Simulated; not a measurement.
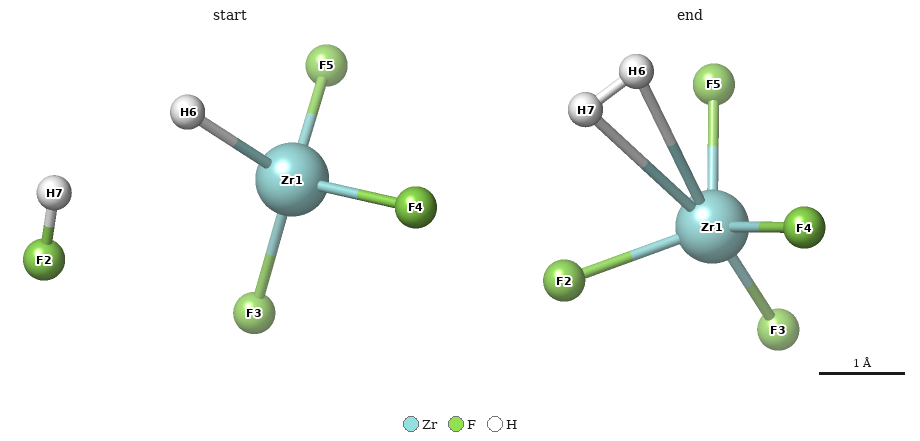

The structure of ZrH₂F₄ before (left) and after (right) a relaxation, at one scale.

The picture is a ball-and-stick view, seen from a free direction.

The run was meant to prepare an end point of a later path (reaction) calculation, from a guessed geometry; whether the relaxed structure still is that end point isn't judged here.

The calculation used RKS r2SCANh-D4/def2-SVP. Settings: no spin polarisation; force threshold 0.03 eV/Å; at most 50 steps.

What changed between the two?

Over 16 accepted moves (17 points after the start) the energy falls by 213.8 kJ/mol. The largest force component goes from 0.21 to 0.0059 eV/Å. The line search rejected the trial step at point 9 of the run, counted from 0. H7 moves most after the best rigid fit: 1.35 Å. By element the largest moves are H 1.35 Å, F 0.92 Å, Zr 0.76 Å. Among the contacts that change: F2–H7 0.926 → 2.437 Å, Zr1–F2 3.172 → 1.905 Å, H6–H7 1.856 → 0.759 Å, Zr1–H6 1.855 → 2.658 Å. New bonds form, among them: H6–H7 (1.86 → 0.76 Å), Zr1–F2 (3.17 → 1.90 Å). Bonds break, among them: F2–H7 (0.93 → 2.44 Å). Among the angles between lasting bonds that change: F3–Zr1–F4 109.4° → 106.2°. Cost: 46 s on 4 threads of Arm Neoverse V1, on a shared host, peak memory 0.24 GiB.
